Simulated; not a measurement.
## Electronic structure of B2FH2OSi (SMILES O=BB[SiH]F) (doublet) in real space

The calculation's input:

```
crystal:
  periodic: [false, false, false]
  atoms:
    - {symbol: B, position_ang: [-0.843127, 1.765263, 2.065833]}
    - {symbol: B, position_ang: [-0.902517, 2.878699, 3.281096]}
    - {symbol: F, position_ang: [-1.285651, -0.771522, 3.805525]}
    - {symbol: O, position_ang: [-0.948080, 3.687950, 4.183427]}
    - {symbol: Si, position_ang: [-1.042942, -0.103886, 2.362982]}
    - {symbol: H, position_ang: [-1.011385, -1.207117, 1.372522]}
    - {symbol: H, position_ang: [-0.670729, 2.063980, 0.922584]}
basis:
  gaussian: {orbitals: def2-TZVPD}
magnetization: {spin_polarized: true, initial_magnetization: 1}
hamiltonian: {xc: {name: PBE0}}
output: {forces: true, orbitals: {seedname: orbitals}}
```

Run with:

```sh
dft run input.yaml --threads 1 --pin off --max-ram 2610MiB --events-out events.jsonl --progress --plain --runs-dir runs
```

Geometry: B3LYP/6-31G*.

Computed with isolated molecule in a Gaussian basis; Kohn-Sham density functional theory, functional PBE0.

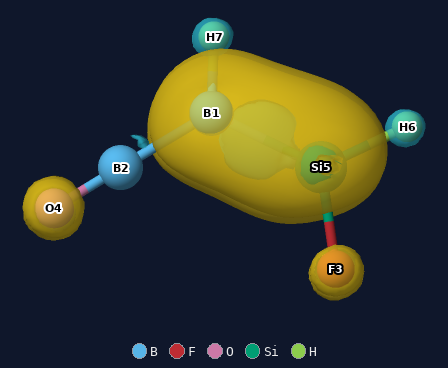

Figure 1. Isosurfaces of the spin density (α minus β) at +0.015 (yellow) and −0.015 e/Å³ (cyan), seen across its widest extent.

**Where is the unpaired spin?**

The unpaired spin (1 electron) lies mostly on Si5 (about 0.5) and B1 (about 0.4), in electrons by Hirshfeld's partition.

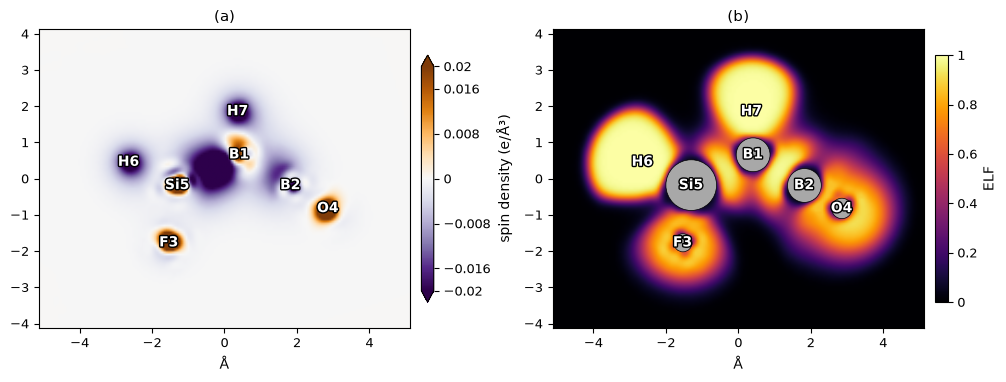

Figure 2. (a) spin density (α minus β); (b) electron localisation function on the molecular plane. Grey discs cover the atomic cores in the ELF map.

**What do the fields say about this system?**

- The plane passes through B, F, O, Si and H nuclei.
- B–O (1.21 Å): the ELF peaks at about 0.85 between the atoms; a polar covalent bond.
- Si–F (1.61 Å): the ELF peaks at about 0.85 in the valence shell of F, 0.6 Å from its nucleus, and is about 0.55 at the midpoint.
- B–B (1.65 Å): the ELF peaks at about 1 between the atoms; localised, covalent bonding.
- Si–B (1.90 Å): the ELF peaks at about 0.95 between the atoms, as expected for localised, covalent bonding.
- B–H (1.19 Å): the ELF climbs to about 1 towards the hydrogen, as it does in any bond to H: a covalent bond by its length.
- The ELF also peaks beside F3 and O4, away from the bonds: non-bonding electrons, paired or unpaired.

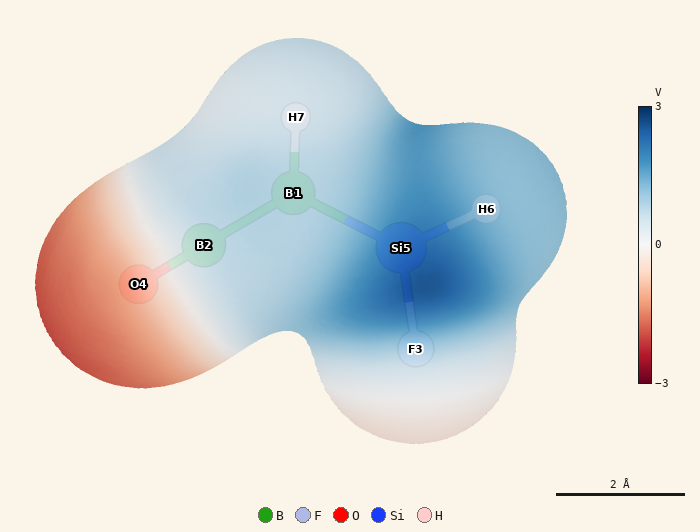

Figure 3. The electrostatic potential painted on the density surface at 0.002 e/bohr³, seen across its widest extent; the colour scale runs from red (negative) to blue (positive).

**Which sites attract a positive test charge, and which a negative one?**

A positive charge is drawn to the negative regions and a negative charge to the positive ones. The most negative region (about −2.0 V) lies over O4, the most positive (about +2.5 V) over Si5. O4 is a likely acceptor of a hydrogen bond.

**What dipole moment does the calculation give?**

Its dipole moment is 5.18 D.

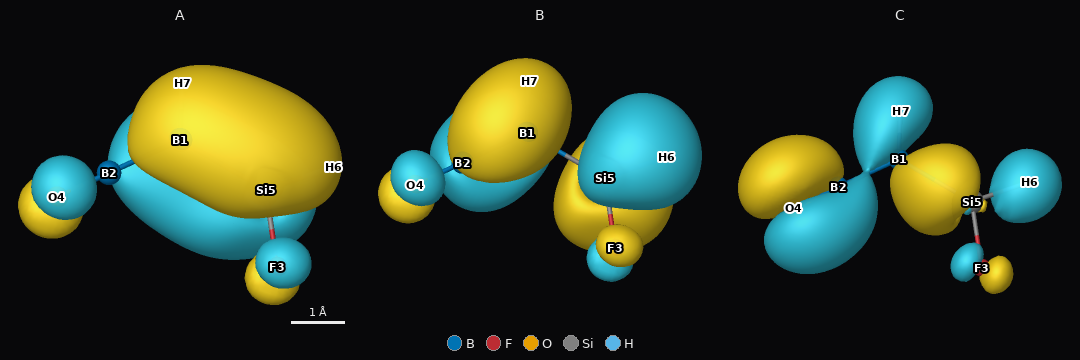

Figure 4. Three frontier orbitals at ±0.08 Å⁻³ᐟ² (yellow and cyan are the two phases), in no order.

**Which picture is the HOMO−1, the HOMO and the LUMO? All are α orbitals.**

C is the HOMO−1 (α) (−9.47 eV). It lies mainly on O4 (about 55 %), B2 (about 15 %), Si5 (about 10 %) and B1 (about 10 %); it is symmetric in the molecular plane (an in-plane orbital: σ, lone-pair or in-plane π type). A is the HOMO (α) (−7.23 eV). Its weight (Hirshfeld) is mainly on Si5 (about 45 %) and B1 (about 35 %); it changes sign across the molecular plane (π type); π-bonding across B1–Si5. B is the LUMO (α) (−2.44 eV). By Hirshfeld shares it lies mainly on Si5 (about 45 %), B1 (about 25 %) and B2 (about 15 %); it changes sign across the molecular plane (π type); π-bonding across B1–B2; π-antibonding (a node) across B1–Si5.

**What is the gap between the highest occupied and lowest empty α orbitals?**

4.79 eV between the orbital energies.

The run behind this (7 atoms in its input) took 35 s on one thread of Arm Neoverse N1. The host was shared, so the time is rough. The program was a development build.
